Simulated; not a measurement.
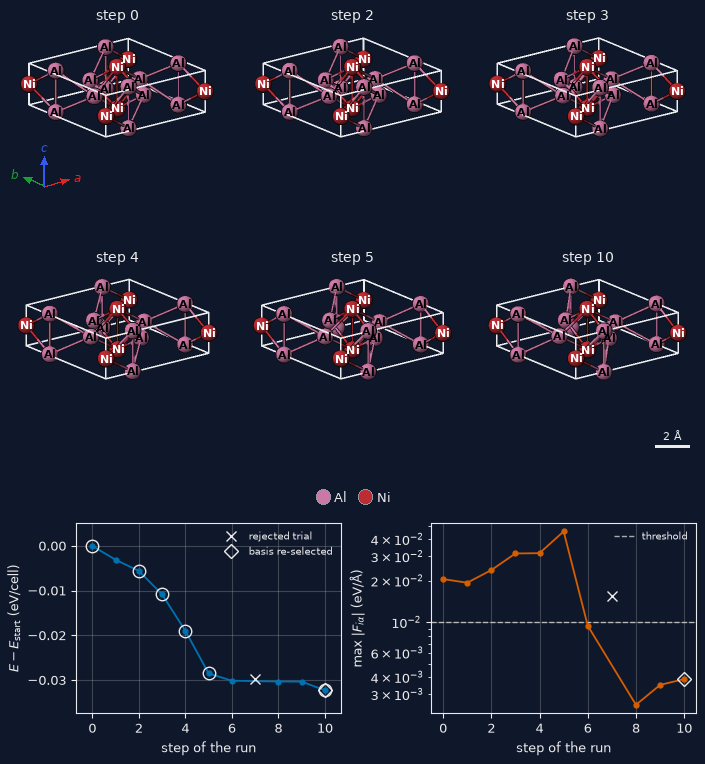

Frames of a relaxation of solid Al4Ni (a generated structure, set up in I4/m), marked on the history of the run. Style: ball-and-stick. Shown: the conventional cell (2 times the calculation's cell), from a free direction. Lengths and directions refer to the drawn axes.

The calculation used DFT PBE, scalar-relativistic, plane waves, PAW.

The input:
```yaml
crystal:
  lattice:
    - [-3.7959767084, 3.7959767084, 1.3276002956]
    - [3.7959767084, -3.7959767084, 1.3276002956]
    - [3.7959767084, 3.7959767084, -1.3276002956]
  atoms:
    - { symbol: Al, position: [0.0581184726, 0.7270455894, 0.785164062] }
    - { symbol: Al, position: [0.9418815274, 0.2729544106, 0.214835938] }
    - { symbol: Al, position: [0.2729544106, 0.0581184726, 0.3310728832] }
    - { symbol: Al, position: [0.7270455894, 0.9418815274, 0.6689271168] }
    - { symbol: Ni, position: [0.5, 0.5, 0.0] }
basis:
  ecutwfc: 420
kpoints:
  mp_grid: { grid: [14, 14, 14] }
hamiltonian:
  xc: pbe
scf:
  occupations: { method: gaussian, width: 0.1 }
output:
  forces: true
  stress: true
  eigenvalues: true
relax:
  adjacent_minimum: "off"
  f_tol: 0.01
  max_steps: 80
  cell: { stress_tol: 0.05 }
```

Launched with:
```bash
dft run input.yaml --threads 1 --pin off --max-ram 2560MiB --backend cpu --events-out ev --progress --plain --runs-dir out
```

Question: What happens along the run?

Answer: Over 8 accepted moves (10 points after the start) the energy falls by 32.3 meV per cell of the calculation. The largest force component goes from 0.021 to 0.0039 eV/Å. Pressure: 0.29 GPa at the start and 0.03 GPa at the end. The line search rejected the trial step at point 7 of the run, counted from 0. The SCF was repeated once at an unchanged geometry on a basis and grid sized afresh for the cell, which shifted the energy by 2.0 meV per cell of the calculation at most. The largest moves relative to the cell, 0.46 Å, are those of Al1, Al2, Al3 and Al4. Al3 goes along −a. Ni stays in place. The drawn cell changes as follows: a = b 7.592 → 7.823 Å (+3.0 %), c 2.655 → 2.604 Å (−1.9 %); the volume changes by +4.1 %. Among the contacts that change: Al1–Al1 2.655 → 2.604 Å, Ni5–Ni5 2.655 → 2.604 Å, Al1–Al3 2.845 → 2.826 Å. The space group (tolerance 0.01 Å) goes from I4/m (No. 87) to I4/mmm (No. 139). Energy changes below include the shifts from bases selected anew. From step 0 to 2: Al atoms move most (0.03 Å), volume +1.3 %, energy −5.6 meV per cell of the calculation. From step 2 to 3: Al atoms move most (0.09 Å), volume +1.2 %, energy −5.3 meV per cell of the calculation. From step 3 to 4: Al atoms move most (0.20 Å), volume +2.3 %, energy −8.1 meV per cell of the calculation. From step 4 to 5: Al atoms move most (0.08 Å), volume −1.1 %, energy −9.5 meV per cell of the calculation. From step 5 to 10: Al atoms move most (0.07 Å), volume +0.4 %, energy −3.8 meV per cell of the calculation.

| step | E − E(0), meV/atom | largest force component, eV/Å | pressure, GPa | volume, Å³/atom | note |
| --- | --- | --- | --- | --- | --- |
| 0 | 0.00 | 0.0206 | 0.29 | 15.304 |  |
| 1 | -0.62 | 0.0194 | -0.20 | 15.431 |  |
| 2 | -1.12 | 0.0239 | -0.26 | 15.504 |  |
| 3 | -2.17 | 0.0315 | -0.34 | 15.694 |  |
| 4 | -3.80 | 0.0317 | -0.78 | 16.049 |  |
| 5 | -5.70 | 0.0456 | 0.43 | 15.875 |  |
| 6 | -6.03 | 0.0094 | 0.11 | 15.915 |  |
| 7 | -5.94 | 0.0154 | -0.31 | 15.993 | rejected |
| 8 | -6.06 | 0.0025 | -0.04 | 15.939 |  |
| 9 | -6.06 | 0.0035 | -0.01 | 15.937 |  |
| 10 | -6.46 | 0.0039 | 0.03 | 15.937 | same geometry, new basis |

Cost: the PBE cell relaxation behind this (5 atoms in its input) needed 4.7 min of wall time on one thread of Arm Neoverse V2, with a peak memory of 0.72 GiB. The host was shared, and the program was a development build.
